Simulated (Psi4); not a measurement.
Run report: GeH₂, property calculation

GeH₂, SMILES [GeH2], computed with r2SCAN/def2-SVP, RKS (Psi4 1.11).

The geometry comes from this level: PBE0-D4/def2-TZVP.

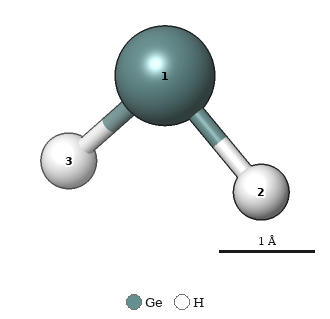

The input geometry (ball-and-stick view, seen at a tilt; atoms are numbered from 1 in the order of the input). Sticks mark near contacts. Bond lengths as drawn: Ge–H 1.59 Å.

## Input (run.py)
```python
import psi4

psi4.set_memory(1600000000)
psi4.set_num_threads(1)
psi4.core.set_output_file('output.dat', False)

mol = psi4.geometry("""
0 1
Ge    -1.07733286     0.76552805    -0.49832078
H      1.47965556     1.40520035     0.96187060
H     -0.40232269    -2.17072840    -0.46354982
units au
symmetry c1
""")

psi4.set_options(dict(puream=True, scf_type='pk', dft_radial_points=50, dft_spherical_points=194))

e, wfn = psi4.energy("r2scan/def2-SVP", molecule=mol, return_wfn=True)
psi4.oeprop(wfn, "DIPOLE", "QUADRUPOLE", "MULLIKEN_CHARGES", "LOWDIN_CHARGES", title="R2SCAN")
print(f'total energy {e:.8f} hartree = {e * 27.211386:.5f} eV')
```

Command:
```bash
python run.py
```

## Log
```
=> Loading Basis Set <=

    Name: DEF2-SVP
    Role: ORBITAL
    Keyword: BASIS

         ---------------------------------------------------------
                                   SCF
                              RKS Reference
                        1 Threads,   1525 MiB Core
         ---------------------------------------------------------

  ==> Geometry <==

    Molecular point group: c1
    Full point group: Cs

    Geometry (in Bohr), charge = 0, multiplicity = 1:

       Center              X                  Y                   Z               Mass
    ------------   -----------------  -----------------  -----------------  -----------------
         GE          -0.047164262105     0.030629797081     0.000000000000    73.921177761000
         H            2.896696640718     0.673445697987    -0.000000000000     1.007825032230
         H            0.562671495145    -2.920056570294    -0.000000000000     1.007825032230

  Running in c1 symmetry.

  Rotational constants: A =      6.83497  B =      6.50645  C =      3.33333 [cm^-1]
  Rotational constants: A = 204907.26388  B = 195058.57060  C =  99930.83047 [MHz]
  Nuclear repulsion =   21.473702033599352

  Charge       = 0
  Multiplicity = 1
  Electrons    = 34
  Nalpha       = 17
  Nbeta        = 17

  ==> Algorithm <==

  SCF Algorithm Type is PK.
  DIIS enabled.
  MOM disabled.
  Fractional occupation disabled.
  Guess Type is SAD.
  Energy threshold   = 1.00e-06
  Density threshold  = 1.00e-06
  Integral threshold = 1.00e-12

  ==> Primary Basis <==

  Basis Set: DEF2-SVP
    Blend: DEF2-SVP
    Number of shells: 18
    Number of basis functions: 42
    Number of Cartesian functions: 45
    Spherical Harmonics?: true
    Max angular momentum: 2

  ==> DFT Potential <==

   => LibXC <=

    Version 7.1.2

   => Composite Functional: R2SCAN <=

    r2SCAN Meta-GGA XC Functional  (0.1021/acs.jpclett.0c02405)

    Deriv               =              1
    GGA                 =           TRUE
    Meta                =           TRUE

    Exchange Hybrid     =          FALSE
    MP2 Hybrid          =          FALSE

   => Exchange Functionals <=

    1.0000   XC_MGGA_X_R2SCAN

   => Correlation Functionals <=

    1.0000   XC_MGGA_C_R2SCAN

   => LibXC Density Thresholds  <==

    XC_MGGA_C_R2SCAN:  1.00E-15
    XC_MGGA_X_R2SCAN:  1.00E-11

   => Molecular Quadrature <=

    Radial Scheme          =       TREUTLER
    Pruning Scheme         =           NONE
    Nuclear Scheme         =       TREUTLER

    Blocking Scheme        =         OCTREE
    BS radius alpha        =              1
    Pruning alpha          =              1
    Radial Points          =             50
    Spherical Points       =            194
    Total Points           =          28132
    Total Blocks           =            270
    Max Points             =            255
    Max Functions          =             42
    Weights Tolerance      =       1.00E-15

  ==> Integral Setup <==

  Using in-core PK algorithm.
   Calculation information:
      Number of atoms:                   3
      Number of AO shells:              18
      Number of primitives:             40
      Number of atomic orbitals:        45
      Number of basis functions:        42

      Integral cutoff                 1.00e-12
      Number of threads:                 1

  Performing in-core PK
  Using 816312 doubles for integral storage.
  We computed 14706 shell quartets total.
  Whereas there are 14706 unique shell quartets.

  ==> DiskJK: Disk-Based J/K Matrices <==

    J tasked:                  Yes
    K tasked:                   No
    wK tasked:                  No
    Memory [MiB]:             1066
    Schwarz Cutoff:          1E-12

  Cached 100.0% of DFT collocation blocks in 0.076 [GiB].

  Minimum eigenvalue in the overlap matrix is 2.4030358649E-02.
  Reciprocal condition number of the overlap matrix is 6.7760495246E-03.
    Using symmetric orthogonalization.

  ==> Pre-Iterations <==

  SCF Guess: Superposition of Atomic Densities via on-the-fly atomic UHF (no occupation information).

   -------------------------
    Irrep   Nso     Nmo
   -------------------------
     A         42      42
   -------------------------
    Total      42      42
   -------------------------

  ==> Iterations <==

                        Total Energy        Delta E     RMS |[F,P]|

   @RKS iter SAD: -2074.52077675283317   -2.07452e+03   0.00000e+00
   @RKS iter   1: -2076.57097871975020   -2.05020e+00   5.58452e-02 ADIIS/DIIS
   @RKS iter   2: -2073.65817285508456    2.91281e+00   1.21645e-01 ADIIS
   @RKS iter   3: -2077.75499405407618   -4.09682e+00   1.79648e-02 ADIIS/DIIS
   @RKS iter   4: -2077.85904970426418   -1.04056e-01   2.99090e-03 ADIIS/DIIS
   @RKS iter   5: -2077.86347410234021   -4.42440e-03   5.38187e-04 ADIIS/DIIS
   @RKS iter   6: -2077.86373169997978   -2.57598e-04   2.19070e-05 DIIS
   @RKS iter   7: -2077.86373205149130   -3.51512e-07   1.95568e-06 DIIS
   @RKS iter   8: -2077.86373205723339   -5.74209e-09   1.67489e-07 DIIS
  Energy and wave function converged.

  ==> Post-Iterations <==

   Electrons on quadrature grid:
      Ntotal   =   34.0000793174 ; deviation = 7.932e-05

    Orbital Energies [Eh]
    ---------------------

    Doubly Occupied:

       1A   -398.120765     2A    -49.576391     3A    -44.080818
       4A    -44.077075     5A    -44.076295     6A     -6.163222
       7A     -4.326542     8A     -4.312605     9A     -4.309440
      10A     -1.134533    11A     -1.131083    12A     -1.128619
      13A     -1.120457    14A     -1.118017    15A     -0.487827
      16A     -0.290145    17A     -0.223928

    Virtual:

      18A     -0.137539    19A      0.024199    20A      0.064943
      21A      0.176685    22A      0.307270    23A      0.321514
      24A      0.355435    25A      0.358994    26A      0.364336
      27A      0.368400    28A      0.484172    29A      0.518853
      30A      0.645028    31A      0.809369    32A      1.442582
      33A      1.517273    34A      1.589820    35A      1.672519
      36A      1.881707    37A      1.965165    38A      2.376193
      39A      2.379336    40A      2.424275    41A      2.485347
      42A      2.642851

    Final Occupation by Irrep:
              A
    DOCC [    17 ]
    NA   [    17 ]
    NB   [    17 ]

  @RKS Final Energy: -2077.86373205723339

   => Energetics <=

    Nuclear Repulsion Energy =             21.4737020335993520
    One-Electron Energy =               -2937.9981573890363507
    Two-Electron Energy =                 918.3719390618558691
    DFT Exchange-Correlation Energy =     -79.7112157636520351
    Empirical Dispersion Energy =           0.0000000000000000
    VV10 Nonlocal Energy =                  0.0000000000000000
    Total Energy =                      -2077.8637320572333920

Computation Completed

Properties will be evaluated at   0.000000,   0.000000,   0.000000 [a0]

Properties computed using the SCF density matrix

 Multipole Moments:

 ------------------------------------------------------------------------------------
     Multipole            Electronic (a.u.)      Nuclear  (a.u.)        Total (a.u.)
 ------------------------------------------------------------------------------------

 L = 1.  Multiply by 2.5417464519 to convert [e a0] to [Debye]
 Dipole X            :         -1.9398232            1.9501117            0.0102885
 Dipole Y            :          1.2596823           -1.2664574           -0.0067751
 Dipole Z            :          0.0000000           -0.0000000            0.0000000
 Magnitude           :                                                    0.0123189

 ------------------------------------------------------------------------------------

	total time  =          1 seconds =       0.02 minutes

Properties will be evaluated at   0.000000,   0.000000,   0.000000 [a0]

Properties computed using the R2SCAN density matrix

 Multipole Moments:

 ------------------------------------------------------------------------------------
     Multipole            Electronic (a.u.)      Nuclear  (a.u.)        Total (a.u.)
 ------------------------------------------------------------------------------------

 L = 1.  Multiply by 2.5417464519 to convert [e a0] to [Debye]
 Dipole X            :         -1.9398232            1.9501117            0.0102885
 Dipole Y            :          1.2596823           -1.2664574           -0.0067751
 Dipole Z            :          0.0000000           -0.0000000            0.0000000
 Magnitude           :                                                    0.0123189

 L = 2.  Multiply by 1.3450342976 to convert [e a0^2] to [Debye ang]
 Quadrupole XX       :        -24.8188869            8.7786336          -16.0402533
 Quadrupole XY       :          0.2726555            0.2615071            0.5341626
 Quadrupole XZ       :         -0.0000000           -0.0000000           -0.0000000
 Quadrupole YY       :        -24.5748126            9.0102814          -15.5645313
 Quadrupole YZ       :          0.0000000           -0.0000000            0.0000000
 Quadrupole ZZ       :        -11.8964843            0.0000000          -11.8964843
 Traceless XX        :         -4.3888256            2.8489953           -1.5398303
 Traceless YY        :         -4.1447514            3.0806431           -1.0641083
 Traceless ZZ        :          8.5335770           -5.9296383            2.6039387

 ------------------------------------------------------------------------------------
  Mulliken Charges: (a.u.)
   Center  Symbol    Alpha    Beta     Spin     Total
       1    GE    15.89824 15.89824  0.00000  0.20352
       2     H     0.55088  0.55088  0.00000 -0.10176
       3     H     0.55088  0.55088  0.00000 -0.10175

   Total alpha = 17.00000, Total beta = 17.00000, Total charge = -0.00000

  Lowdin Charges: (a.u.)
   Center  Symbol    Alpha    Beta     Spin     Total
       1    GE    15.90915 15.90915  0.00000  0.18171
       2     H     0.54543  0.54543  0.00000 -0.09085
       3     H     0.54543  0.54543  0.00000 -0.09085

  Total alpha = 17.00000, Total beta = 17.00000, Total charge =  0.00000
```

## Standard output
```
total energy -2077.86373206 hartree = -56541.55207 eV
```

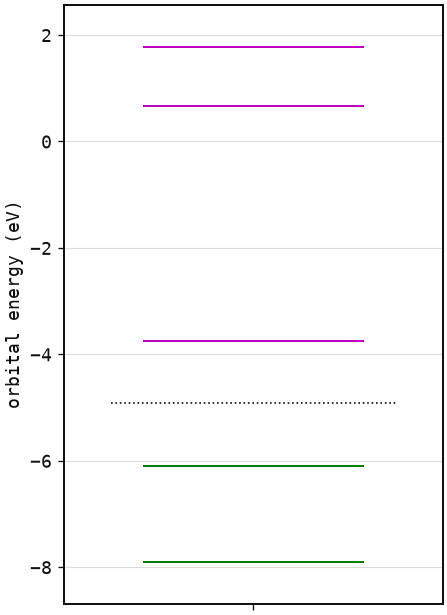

Orbital energies near the frontier; the dotted line parts filled from empty levels, and levels within 0.02 eV of each other stand side by side. Highest filled −6.09 eV, lowest empty −3.74 eV, 2.35 eV apart.

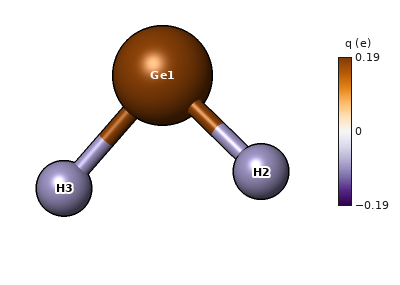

Löwdin charges, as the colour of each atom (ball-and-stick view, seen at a tilt; atoms are numbered from 1 in the order of the input). By element: Ge +0.18 and H −0.09 e.

## Results in brief

- outcome: converged
- total energy: −2077.863732 hartree
- basis functions: 42
- HOMO: −6.09 eV
- LUMO: −3.74 eV
- dipole moment: 0.03 D
- hardware: 1 thread of Intel Xeon (Granite Rapids), 16 GiB of memory available, shared host
- wall time: 1.9 s
- peak memory: 0.29 GiB
